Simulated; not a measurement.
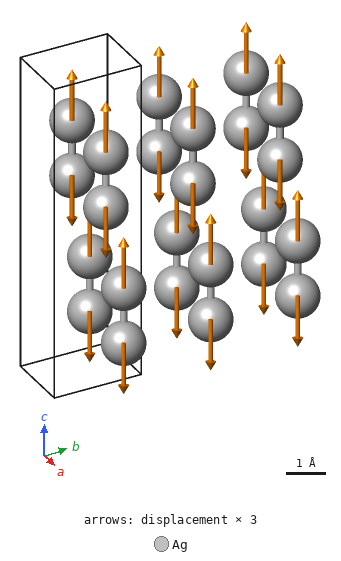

This is a relaxation of crystalline Ag (built on the O_194 type) (coarse preliminary run). The starting structure is drawn; orange arrows show the displacements (the part carried along by the change of the cell is left out), 3 times their true length.

A ball-and-stick model of the cell of the calculation, repeated 2 × 3 × 1 with one cell outlined, seen slightly off an axis.

Case: O type (P6_3/mmc, No. 194).

Method: DFT PBE, scalar-relativistic, plane waves, PAW. (plane-wave cutoff 420 eV; k-point mesh 6 × 6 × 2; occupations gaussian; smearing width 0.1 eV; no spin polarisation; cell and atoms relaxed; force threshold 0.04 eV/Å; at most 70 steps)

Question: What did the optimiser do to the structure, and how much energy did it gain?

Answer: The energy falls by 16033 meV per atom in 9 accepted moves (11 points after the start). Largest force component: 140 eV/Å at the start, 0.00085 eV/Å at the end. Pressure: 280.67 GPa at the start and −0.07 GPa at the end. The SCF was repeated twice at an unchanged geometry on a basis and grid sized afresh for the cell, which shifted the energy by 8.8 meV per atom at most. The largest moves relative to the cell, 0.46 Å, are those of Ag atoms. The volume changes by −2.5 %, with a = b 3.264 → 2.927 Å (−10.3 %), c 8.381 → 10.164 Å (+21.3 %). Near-neighbour distances that change, for instance: Ag–Ag 1.492 → 2.734 Å, Ag–Ag 3.291 → 2.893 Å, Ag–Ag 3.264 → 2.927 Å. The space group stays P6_3/mmc (No. 194).

Limits of the set-up: the k-point mesh is coarse for a cell with partly filled bands.

Run time: the PBE cell relaxation behind this (4 atoms in its input) needed 28 s of wall time on one thread (processor not recorded). The program was a development build.
